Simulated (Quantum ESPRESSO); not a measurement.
**Energy of CuO along an even scaling of the cell**

System: CuO (Pm-3m, 2 atoms in the cell).
Method: Kohn-Sham DFT of a periodic cell, PBE, SSSP 1.3 efficiency PBE, no spin polarisation (Quantum ESPRESSO 7.5).

The 7 runs differ only in the geometry, by an even scaling of the cell at fixed fractional positions. The structure was built on a prototype by a generator; it need not be a known phase.

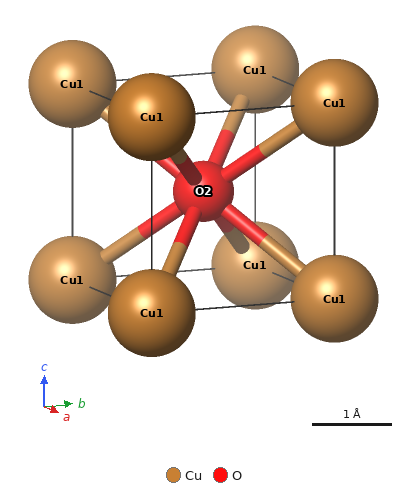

Figure 1. The structure of run 4 (ball-and-stick view of the cell of the calculation, seen slightly off an axis; atoms are numbered from 1 in the order of the input).

## Input of run 4
```
&CONTROL
  calculation = 'scf'
  prefix = 'pwscf'
  outdir = './tmp'
  pseudo_dir = './pseudo'
  tprnfor = .true.
  tstress = .true.
  disk_io = 'nowf'
/
&SYSTEM
  ibrav = 0
  nat = 2
  ntyp = 2
  ecutwfc = 55
  ecutrho = 440
  nbnd = 15
  occupations = 'smearing'
  smearing = 'fd'
  degauss = 0.00367493
/
&ELECTRONS
  conv_thr = 4d-10
  electron_maxstep = 120
  mixing_beta = 0.5
/
ATOMIC_SPECIES
Cu    63.5460 Cu.paw.z_11.ld1.psl.v1.0.0-low.upf
O     15.9990 O.pbe-n-kjpaw_psl.0.1.UPF
CELL_PARAMETERS angstrom
   2.5525506100    0.0000000000    0.0000000000
   0.0000000000    2.5525506100    0.0000000000
   0.0000000000    0.0000000000    2.5525506100
ATOMIC_POSITIONS crystal
Cu     0.0000000000    0.0000000000    0.0000000000
O      0.5000000000    0.5000000000    0.5000000000
K_POINTS automatic
10 10 10 0 0 0
```

Command:
```bash
OMP_NUM_THREADS=1 pw.x -in pw.in > pw.out
```

Lattice vectors (Å) and fractional positions of run 4:
```
   2.552551    0.000000    0.000000
   0.000000    2.552551    0.000000
   0.000000    0.000000    2.552551
Cu  0.000000  0.000000  0.000000
O   0.500000  0.500000  0.500000
```

Run 5 differs from it as follows:
```diff
-   2.5525506100    0.0000000000    0.0000000000
-   0.0000000000    2.5525506100    0.0000000000
-   0.0000000000    0.0000000000    2.5525506100
+   2.5694554113    0.0000000000    0.0000000000
+   0.0000000000    2.5694554113    0.0000000000
+   0.0000000000    0.0000000000    2.5694554113
```

## Results, with one run withheld

| run | volume per atom (Å³) | free energy per atom, from the lowest run given (meV) | pressure (GPa) |
| --- | --- | --- | --- |
| 1 | 7.817 | 136.09 | 39.27 |
| 2 | 7.983 | 98.38 | 32.33 |
| 3 | 8.149 | 67.53 | 26.06 |
| 4 | 8.316 | 42.89 | 20.43 |
| 5 | 8.482 | ? | ? |
| 6 | 8.648 | 9.64 | 10.83 |
| 7 | 8.815 | 0.00 | 6.74 |

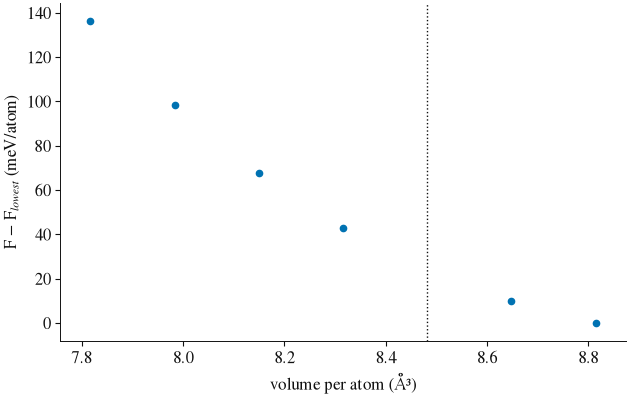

Figure 2. Free energy per atom of the runs given; the dotted line marks run 5.

Estimate the energy of run 5 from the others.

A cubic polynomial in V^(−2/3) (the Birch–Murnaghan form), fitted to the 6 runs given, misses them by at most 0.06 meV per atom. With x = V^(−2/3) − 0.24442 Å⁻², it reads F = 48.29 + 7061.8 x + 2.2952e+05 x² + 4.4133e+05 x³ (meV per atom). At run 5 it gives 23.78 meV per atom, and the run itself gives 23.77. The slope of the fit gives a pressure −dF/dV of 15.91 GPa there, and the run prints 15.38 GPa. The two needn't agree exactly: the fit is approximate, and the printed stress is taken on a finite basis. The fit has no minimum inside this range.

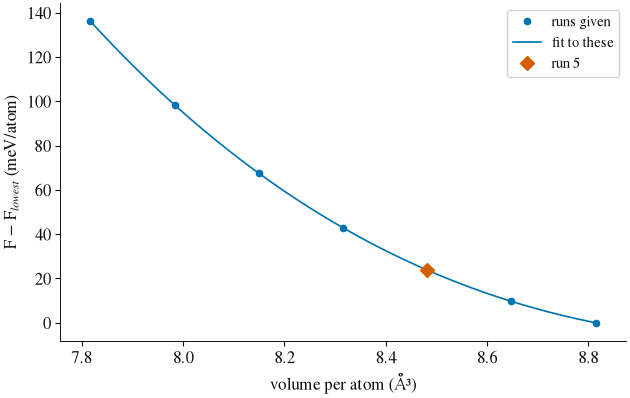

Figure 3. The fit and the withheld run.

## Some lines of the output (run 5)
```
[...]
     total energy              =    -254.34490080 Ry
     total energy              =    -254.44025203 Ry
     total energy              =    -254.60509018 Ry
     total energy              =    -254.60581930 Ry
     total energy              =    -254.60585405 Ry
     total energy              =    -254.60586544 Ry
     total energy              =    -254.60586660 Ry
     total energy              =    -254.60586667 Ry
     total energy              =    -254.60586668 Ry
     the Fermi energy is    12.3455 ev
!    total energy              =    -254.60586668 Ry
     The total energy is F=E-TS. E is the sum of the following terms:
     Computing stress (Cartesian axis) and pressure
          total   stress  (Ry/bohr**3)                   (kbar)     P=      153.78
```

Notes: The run has no spin polarisation, so a magnetic state may lie lower.

Timing: 6 timed runs behind this (PBE single point; inputs of 2 atoms) took 9.6 to 11 s of wall time each (median 11 s), on one thread of Arm Neoverse V2. The hosts were shared with other jobs.
